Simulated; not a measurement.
## Geometry relaxation, with input and output: CH₂NO₂Sb (part 2 of 2)

Continued. System: CH₂NO₂Sb. Method: RHF/def2-SVP. It belongs to a series of runs on one base structure; here: end point B relaxed.

Geometry of the input (Å):
```
O  -0.8839  1.5190  0.4282
Sb -0.4031  -0.1117  1.4269
N  -0.3600  -1.1806  -0.2780
C  0.9164  -0.7213  -0.7245
O  1.3272  -0.1820  0.5074
H  -1.9050  1.4765  0.2596
H  2.2945  -0.0570  0.3376
```

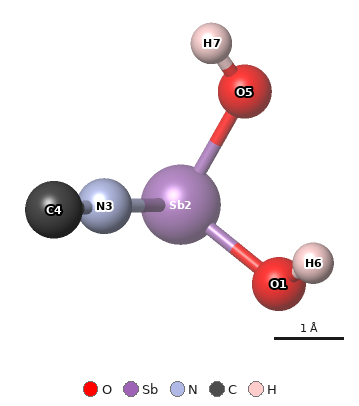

**Figure 1.** The geometry at step 27 of the log (ball-and-stick view, seen at a tilt; atoms are numbered from 1 in the order of the input).

## Trajectory as extended XYZ, continued
```
7
Properties=species:S:1:pos:R:3:forces:R:3 step=7 energy=-13121.27487
O    -1.2720    1.4492    0.8366    0.2157  -0.0450  -0.9448
Sb   -0.2601   -0.0737    1.4579    1.1224  -0.4611  -0.0844
N    -0.5388   -1.0647   -0.2968    2.4483  -0.5803  -1.9836
C     0.4732   -1.1562   -0.9740   -3.8797  -0.7337   0.7618
O     1.5220   -0.0189    0.5280    0.4466   0.9727   0.9574
H    -1.3712    1.3689   -0.1163   -0.1041   0.4695   0.5969
H     2.4330    0.2384    0.5219   -0.2493   0.3779   0.6967
7
Properties=species:S:1:pos:R:3:forces:R:3 step=9 energy=-13122.30264
O    -1.1837    1.4384    0.8353    0.0340  -0.0341  -1.0177
Sb   -0.1501   -0.1027    1.3965    0.1046  -0.3959   0.1103
N    -0.5915   -1.1572   -0.3348    1.3799  -0.2492  -1.0102
C     0.2338   -1.3892   -1.1576   -1.7628  -0.1078   0.7870
O     1.5900    0.1243    0.5804    0.3928   0.4695  -0.2232
H    -1.4001    1.4537   -0.1044    0.2267   0.1622   0.8497
H     2.4877    0.3757    0.7418   -0.3752   0.1552   0.5041
7
Properties=species:S:1:pos:R:3:forces:R:3 step=10 energy=-13122.55591
O    -1.1418    1.4051    0.8363    0.0051   0.1267  -0.4086
Sb   -0.1080   -0.1404    1.3593   -0.3037  -0.4664   0.1964
N    -0.6211   -1.2149   -0.3599    0.0911   0.4217   0.7511
C     0.1018   -1.5155   -1.2241   -0.0558  -0.4690  -0.7091
O     1.6050    0.2231    0.5685    1.4564   0.6424  -0.2044
H    -1.3412    1.5229   -0.0893    0.1542   0.0081   0.3230
H     2.4913    0.4627    0.8662   -1.3473  -0.2635   0.0516
7
Properties=species:S:1:pos:R:3:forces:R:3 step=12 energy=-13122.78556
O    -1.1112    1.3479    0.8661   -0.2840   0.2649  -0.5312
Sb   -0.0548   -0.1925    1.3259    0.1250  -0.0305  -0.2376
N    -0.5607   -1.2509   -0.3835    1.7426  -1.6379  -3.0883
C    -0.1399   -1.7900   -1.3707   -1.5853   1.6928   3.2210
O     1.5886    0.4903    0.5283    1.2434   0.0101   0.7621
H    -1.1484    1.6173   -0.0534    0.0999  -0.1799   0.5943
H     2.4125    0.5209    1.0446   -1.3416  -0.1194  -0.7203
7
Properties=species:S:1:pos:R:3:forces:R:3 step=13 energy=-13122.94330
O    -1.2204    1.3276    0.8423    0.2530  -0.1925   0.1262
Sb   -0.0374   -0.1278    1.3324   -0.0498   0.1607  -0.0977
N    -0.3853   -1.2046   -0.3792    0.0835  -0.0768  -0.0913
C    -0.2181   -1.8053   -1.3598   -0.1461  -0.0682  -0.0051
O     1.6085    0.6021    0.5773    0.8745  -0.2542   0.7002
H    -1.1953    1.6241   -0.0568    0.0195   0.0519  -0.0850
H     2.4341    0.3268    1.0011   -1.0345   0.3792  -0.5473
7
Properties=species:S:1:pos:R:3:forces:R:3 step=15 energy=-13122.99825
O    -1.2127    1.2673    0.8204    0.0105  -0.1054   0.2226
Sb   -0.0288   -0.1811    1.2887   -0.0246   0.0483  -0.0366
N    -0.2971   -1.2200   -0.4644    0.1541   0.9549   1.2858
C    -0.3973   -1.9364   -1.3567   -0.1770  -1.0364  -1.3193
O     1.5882    0.6878    0.6442   -0.0386   0.0423   0.0720
H    -1.0755    1.7028   -0.0068    0.0546   0.0879  -0.1995
H     2.4093    0.4226    1.0318    0.0210   0.0085  -0.0251
7
Properties=species:S:1:pos:R:3:forces:R:3 step=16 energy=-13123.00963
O    -1.2262    1.2611    0.8050    0.0144   0.0679  -0.0079
Sb   -0.0403   -0.1725    1.2976   -0.0580  -0.0690   0.2234
N    -0.2618   -1.2313   -0.4498    0.0341  -0.0399  -0.1139
C    -0.3993   -1.9370   -1.3616   -0.0071  -0.0154  -0.0152
O     1.5783    0.7422    0.7369   -0.8410   0.4640  -0.2639
H    -1.0693    1.7168   -0.0118    0.0334  -0.0128  -0.0112
H     2.4047    0.3637    0.9408    0.8243  -0.3948   0.1888
7
Properties=species:S:1:pos:R:3:forces:R:3 step=18 energy=-13122.85624 accepted=F
O    -1.2445    1.2785    0.7908   -0.0267  -0.1008   0.1803
Sb   -0.0743   -0.1489    1.3522   -0.1775  -0.0507  -0.4593
N    -0.2019   -1.2297   -0.4394   -0.0790  -0.3804  -0.4082
C    -0.3763   -1.9294   -1.3600    0.1771   0.6036   0.8045
O     1.5482    0.8117    0.8655    2.9656  -2.1736  -0.3313
H    -1.0581    1.7217   -0.0253    0.0871   0.0125  -0.0664
H     2.3930    0.2391    0.7734   -2.9467   2.0894   0.2805
7
Properties=species:S:1:pos:R:3:forces:R:3 step=19 energy=-13123.01729
O    -1.2364    1.2555    0.8022    0.0034   0.0235   0.0497
Sb   -0.0550   -0.1763    1.3115   -0.0200  -0.0778   0.0361
N    -0.2499   -1.2366   -0.4475    0.0310  -0.0038   0.0049
C    -0.3739   -1.9395   -1.3634   -0.0048  -0.0113  -0.0103
O     1.5553    0.7558    0.7515   -0.6205   0.3513  -0.1251
H    -1.0463    1.7166   -0.0036    0.0273   0.0236  -0.0525
H     2.3921    0.3674    0.9066    0.5835  -0.3056   0.0972
7
Properties=species:S:1:pos:R:3:forces:R:3 step=21 energy=-13123.02553
O    -1.2639    1.2418    0.7738   -0.1385   0.1197   0.0587
Sb   -0.1049   -0.1862    1.3313   -0.0674  -0.0290  -0.1059
N    -0.2053   -1.2660   -0.4338    0.0727   0.0110   0.0509
C    -0.2679   -1.9784   -1.3491   -0.0057   0.0149   0.0249
O     1.4873    0.8086    0.8208    0.1345  -0.1913   0.0294
H    -0.9543    1.8041    0.0748    0.0241  -0.0533  -0.0143
H     2.2951    0.3189    0.7395   -0.0198   0.1281  -0.0437
7
Properties=species:S:1:pos:R:3:forces:R:3 step=22 energy=-13123.02806
O    -1.2705    1.2775    0.7996    0.0228  -0.1689   0.0182
Sb   -0.1211   -0.1830    1.3226   -0.1927  -0.0280   0.1298
N    -0.1794   -1.2711   -0.4338   -0.0529  -0.0239  -0.1381
C    -0.2428   -1.9870   -1.3475    0.0090   0.0755   0.1067
O     1.4799    0.7860    0.8233    0.1679   0.0917  -0.0020
H    -0.9726    1.8074    0.0727    0.0226   0.0518  -0.0725
H     2.2927    0.3130    0.7203    0.0234   0.0019  -0.0422
7
Properties=species:S:1:pos:R:3:forces:R:3 step=24 energy=-13123.03161 accepted=F
O    -1.2819    1.2695    0.7805    0.0586   0.0960  -0.1202
Sb   -0.1415   -0.1745    1.3564   -0.0402   0.0670   0.0833
N    -0.1664   -1.2385   -0.4115    0.0284  -0.0575  -0.0832
C    -0.2041   -1.9505   -1.3286   -0.0022   0.0107   0.0129
O     1.4964    0.7776    0.9098    0.7318  -0.5568  -0.2728
H    -0.9646    1.7960    0.0540   -0.0596  -0.0907   0.1189
H     2.2481    0.2634    0.5966   -0.7167   0.5314   0.2610
7
Properties=species:S:1:pos:R:3:forces:R:3 step=25 energy=-13123.03577
O    -1.2712    1.2670    0.7891    0.0023   0.0171  -0.0402
Sb   -0.1270   -0.1788    1.3488   -0.0279   0.0106   0.0384
N    -0.1787   -1.2442   -0.4204    0.0058  -0.0182  -0.0241
C    -0.2360   -1.9510   -1.3402    0.0002  -0.0043  -0.0023
O     1.4945    0.7821    0.8739    0.0748  -0.0192   0.0226
H    -0.9741    1.7737    0.0429   -0.0179  -0.0097   0.0296
H     2.2785    0.2942    0.6631   -0.0374   0.0237  -0.0240
7
Properties=species:S:1:pos:R:3:forces:R:3 step=27 energy=-13123.04448
O    -1.2784    1.2802    0.7766    0.0221   0.0140  -0.0518
Sb   -0.1585   -0.1726    1.3729   -0.0112   0.0127   0.0300
N    -0.1482   -1.2358   -0.4013    0.0099  -0.0082  -0.0131
C    -0.1861   -1.9405   -1.3240    0.0033   0.0006   0.0033
O     1.5032    0.7500    0.9607    0.4443  -0.3067  -0.2118
H    -0.9524    1.7924    0.0466   -0.0275  -0.0071   0.0299
H     2.2065    0.2692    0.5258   -0.4409   0.2946   0.2136
7
Properties=species:S:1:pos:R:3:forces:R:3 step=28 energy=-13123.05192
O    -1.2770    1.2814    0.7653    0.0103   0.0017  -0.0175
Sb   -0.1741   -0.1748    1.3906   -0.0259   0.0713  -0.0474
N    -0.1342   -1.2313   -0.3886    0.0171  -0.0417  -0.0137
C    -0.1523   -1.9322   -1.3150    0.0005   0.0199   0.0271
O     1.5063    0.7249    1.0048    0.4910  -0.3706  -0.3153
H    -0.9313    1.7984    0.0479   -0.0257  -0.0196   0.0311
H     2.1486    0.2765    0.4523   -0.4672   0.3390   0.3356
7
Properties=species:S:1:pos:R:3:forces:R:3 step=30 energy=-13123.06451
O    -1.2613    1.2845    0.7562    0.0094  -0.0414  -0.0133
Sb   -0.1763   -0.1798    1.3980   -0.0573   0.0227   0.0286
N    -0.1257   -1.2347   -0.3841    0.0393   0.0402   0.0308
C    -0.1628   -1.9289   -1.3149    0.0072  -0.0003   0.0050
O     1.5319    0.6857    1.0678   -0.3254   0.1275   0.4418
H    -0.9156    1.7824    0.0271   -0.0234   0.0382  -0.0153
H     2.0959    0.3337    0.4070    0.3503  -0.1868  -0.4776
7
Properties=species:S:1:pos:R:3:forces:R:3 step=31 energy=-13123.04294 accepted=F
O    -1.2676    1.2824    0.7241    0.0625  -0.1122   0.1353
Sb   -0.1967   -0.1737    1.4221   -0.1616  -0.0161   0.0909
N    -0.0704   -1.2244   -0.3578   -0.0380  -0.0250  -0.0387
C    -0.0880   -1.9214   -1.2878    0.0135   0.0346   0.0460
O     1.5670    0.5939    1.1514    0.6956  -0.5146  -1.8069
H    -0.9133    1.8173    0.0297    0.0398   0.0651  -0.1364
H     1.9551    0.3688    0.2756   -0.6119   0.5680   1.7098
7
Properties=species:S:1:pos:R:3:forces:R:3 step=33 energy=-13123.09053
O    -1.2231    1.2974    0.7438   -0.1067  -0.0049   0.0353
Sb   -0.1981   -0.1893    1.4305    0.0287   0.0537  -0.0263
N    -0.1106   -1.2237   -0.3589   -0.0291  -0.0535  -0.0386
C    -0.1155   -1.9098   -1.2966    0.0015   0.0255   0.0338
O     1.5647    0.5704    1.1485    0.1702  -0.1158  -0.1884
H    -0.9010    1.7725   -0.0094    0.0248   0.0042  -0.0377
H     1.9697    0.4254    0.2994   -0.0893   0.0907   0.2219
7
Properties=species:S:1:pos:R:3:forces:R:3 step=34 energy=-13123.03066 accepted=F
O    -1.2128    1.3033    0.7315    0.1468   0.1004  -0.1211
Sb   -0.1931   -0.1857    1.4244    0.0060  -0.2480   0.3151
N    -0.1251   -1.2311   -0.3592    0.0058   0.0564  -0.0614
C    -0.1337   -1.9226   -1.2929   -0.0019   0.0224   0.0324
O     1.6252    0.4749    1.2185    0.4869   0.1867  -2.4387
H    -0.9101    1.7601   -0.0419   -0.0587  -0.0018  -0.0079
H     1.9358    0.5441    0.2769   -0.5850  -0.1162   2.2816
7
Properties=species:S:1:pos:R:3:forces:R:3 step=36 energy=-13123.09506 accepted=F
O    -1.1843    1.3101    0.7420    0.0158   0.1157  -0.2296
Sb   -0.1801   -0.1906    1.4227   -0.0646  -0.2418   0.4480
N    -0.1222   -1.2377   -0.3507   -0.0794  -0.2645  -0.6277
C    -0.1903   -1.8946   -1.3117    0.0507   0.2902   0.4628
O     1.6179    0.4873    1.2064    0.1264   0.0634  -0.1759
H    -0.9256    1.7050   -0.0804   -0.0578   0.0192   0.0329
H     1.9707    0.5634    0.3289    0.0089   0.0177   0.0894
7
Properties=species:S:1:pos:R:3:forces:R:3 step=37 energy=-13123.09996
O    -1.1950    1.2948    0.7331    0.0244   0.0440  -0.0448
Sb   -0.1820   -0.1936    1.4430    0.0413   0.0531  -0.0384
N    -0.1267   -1.2215   -0.3498   -0.0246  -0.0315  -0.0372
C    -0.1754   -1.8785   -1.3067    0.0133   0.0047   0.0248
O     1.6101    0.5079    1.1960    0.0599  -0.0343  -0.1698
H    -0.9198    1.7065   -0.0763   -0.0279  -0.0523   0.0679
H     1.9748    0.5273    0.3178   -0.0864   0.0162   0.1974
7
Properties=species:S:1:pos:R:3:forces:R:3 step=39 energy=-13123.10437
O    -1.1499    1.3190    0.7419    0.0061   0.0020   0.0058
Sb   -0.1717   -0.1982    1.4414   -0.0017   0.0025  -0.0060
N    -0.1615   -1.2121   -0.3613    0.0007  -0.0075  -0.0114
C    -0.1952   -1.8848   -1.3077   -0.0019   0.0098   0.0120
O     1.6407    0.4480    1.2176    0.0012  -0.0007  -0.0012
H    -0.9490    1.6547   -0.1209    0.0003  -0.0088  -0.0037
H     1.9727    0.6164    0.3463   -0.0047   0.0027   0.0044
7
Properties=species:S:1:pos:R:3:forces:R:3 step=40 energy=-13123.10383 accepted=F
O    -1.1205    1.3310    0.7451    0.0302   0.0636  -0.2013
Sb   -0.1654   -0.2020    1.4429    0.0044  -0.0016   0.0054
N    -0.1772   -1.2042   -0.3664    0.0076  -0.0101  -0.0044
C    -0.2131   -1.8811   -1.3097   -0.0054   0.0119   0.0060
O     1.6556    0.4217    1.2294    0.0775   0.0613  -0.2275
H    -0.9649    1.6154   -0.1488   -0.0341  -0.0620   0.1957
H     1.9716    0.6622    0.3647   -0.0801  -0.0632   0.2260
7
Properties=species:S:1:pos:R:3:forces:R:3 step=42 energy=-13123.10435 accepted=F
O    -1.1240    1.3307    0.7426    0.0445   0.0338  -0.1158
Sb   -0.1638   -0.1981    1.4429    0.0033  -0.0422   0.0336
N    -0.1727   -1.2033   -0.3645   -0.0064  -0.0017  -0.0069
C    -0.2181   -1.8762   -1.3103   -0.0010   0.0077   0.0049
O     1.6603    0.4176    1.2299    0.0109   0.0532  -0.1150
H    -0.9685    1.6103   -0.1510   -0.0253  -0.0200   0.0945
H     1.9728    0.6620    0.3676   -0.0260  -0.0307   0.1047
7
Properties=species:S:1:pos:R:3:forces:R:3 step=43 energy=-13123.10477
O    -1.1292    1.3255    0.7417    0.0017   0.0023  -0.0072
Sb   -0.1662   -0.2005    1.4444    0.0058   0.0103  -0.0115
N    -0.1694   -1.2061   -0.3629    0.0002  -0.0072   0.0023
C    -0.2126   -1.8765   -1.3105   -0.0011   0.0030   0.0002
O     1.6515    0.4321    1.2263    0.0013  -0.0008  -0.0131
H    -0.9590    1.6216   -0.1422   -0.0035  -0.0052   0.0116
H     1.9710    0.6468    0.3604   -0.0044  -0.0025   0.0177
7
Properties=species:S:1:pos:R:3:forces:R:3 step=45 energy=-13123.10481
O    -1.1245    1.3275    0.7414    0.0038   0.0018  -0.0106
Sb   -0.1644   -0.2003    1.4440    0.0022   0.0005   0.0010
N    -0.1711   -1.2059   -0.3632   -0.0007  -0.0020   0.0012
C    -0.2178   -1.8751   -1.3115   -0.0004   0.0014  -0.0009
O     1.6550    0.4275    1.2286   -0.0005   0.0027  -0.0122
H    -0.9638    1.6144   -0.1473   -0.0028  -0.0023   0.0094
H     1.9726    0.6549    0.3653   -0.0016  -0.0021   0.0120
```

## Summary

```tsv
quantity	value
outcome	converged
total energy	−13123.1048 eV
mean-field energy	−13123.1048 eV
largest force (length of the vector) at the end	0.012 eV/Å
hardware	1 thread of AMD EPYC (Zen 3), 189 GiB of memory available, shared host
wall time	5.4 min
peak memory	0.2 GiB
```
